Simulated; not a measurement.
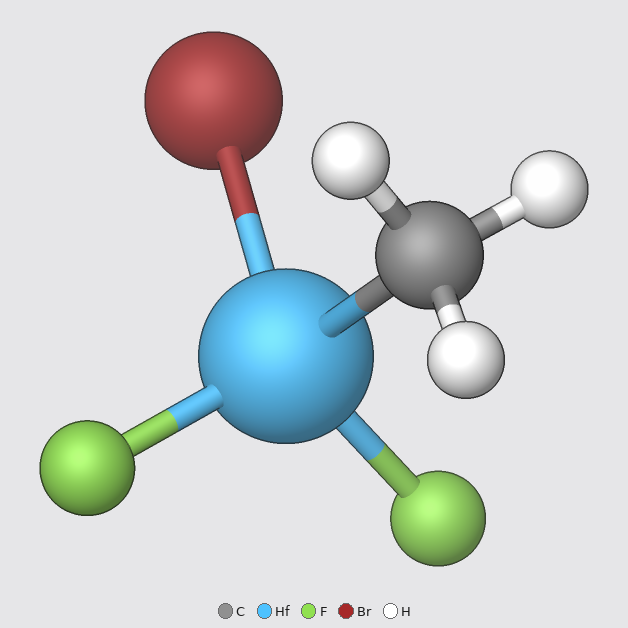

The picture shows the input geometry.

Input file:

```yaml
crystal:
  periodic: [false, false, false]
  atoms:
    - {symbol: C, position_ang: [-0.972678, -0.246342, 0.592834]}
    - {symbol: Hf, position_ang: [0.877743, 0.098391, -0.526966]}
    - {symbol: F, position_ang: [2.249536, -0.672628, 0.525518]}
    - {symbol: F, position_ang: [0.655984, -0.835666, -2.158613]}
    - {symbol: Br, position_ang: [1.110508, 2.575724, -0.817143]}
    - {symbol: H, position_ang: [-0.936151, 0.243658, 1.572310]}
    - {symbol: H, position_ang: [-1.146484, -1.315271, 0.760119]}
    - {symbol: H, position_ang: [-1.838447, 0.152134, 0.051951]}
basis:
  gaussian: {orbitals: def2-SVP}
hamiltonian: {xc: {name: PBE}}
md: {timestep: 1 fs, n_steps: 30, ensemble: nvt_nose_hoover, temperature: 1500, initial_velocities: maxwell_boltzmann, seed: 445}
```

Command:

```sh
dft run in.yaml --threads 4 --pin off --events-out ev --progress --plain --max-ram 10444MiB
```

What the program printed (its end):

```
mean field -77848.77030225 eV, -2860.8895408160 hartree, gradient 7.3e-6 eV, S^2 0.000000; 0 other end points of the search recorded, 0 dependent functions left out
the calculation of the forces begins
reference -77848.77037378 eV, -2860.8895434447 hartree; 37, 37 occupied and 84, 84 virtual orbitals, 1287 factors
1287 factors; their error is unknown
mean field -77848.77030225 eV, -2860.8895408160 hartree, gradient 2.6e-5 eV, S^2 0.000000; 1 other end points of the search recorded, 0 dependent functions left out
the calculation of the forces begins
reference -77848.77037378 eV, -2860.8895434447 hartree; 37, 37 occupied and 84, 84 virtual orbitals, 1287 factors
md step    30: t =    30.00 fs  T =   591.7 K  F+E_penalty+E_count = -77848.77030225 eV  E_kin = 0.458925 eV  conserved = -77848.33561915 eV  (51 SCF iters)
Total energy: -77848.77037378 eV, -2860.8895434447 hartree
Atom 0 at    -0.959185    -0.277617     0.632292 Å, force    -1.323148    -4.170094     0.453819 eV/Å
Atom 1 at     0.861963     0.094975    -0.539704 Å, force     1.118542    -1.143819     0.890815 eV/Å
Atom 2 at     2.318821    -0.520088     0.658467 Å, force    -1.102755     0.323851    -1.074786 eV/Å
Atom 3 at     0.606168    -0.724939    -2.262421 Å, force     0.108095    -0.030070     0.284628 eV/Å
Atom 4 at     1.138496     2.529955    -0.806099 Å, force    -0.063969     0.615146    -0.048647 eV/Å
Atom 5 at    -1.169656     0.654264     1.156484 Å, force    -0.884713     0.706227     0.070793 eV/Å
Atom 6 at    -0.803873    -1.063170     1.582904 Å, force    -0.024369     1.621113    -2.170915 eV/Å
Atom 7 at    -1.899708    -0.866849     0.005643 Å, force     2.172316     2.077648     1.594292 eV/Å
Dipole moment:    -0.265298    -0.079039     0.097316 e Å
```

The run converged.

Timing: the calculation behind this (8 atoms in its input) took 36 s of wall time on 4 threads of AMD EPYC 7B13. The host was shared, and the program was a development build.
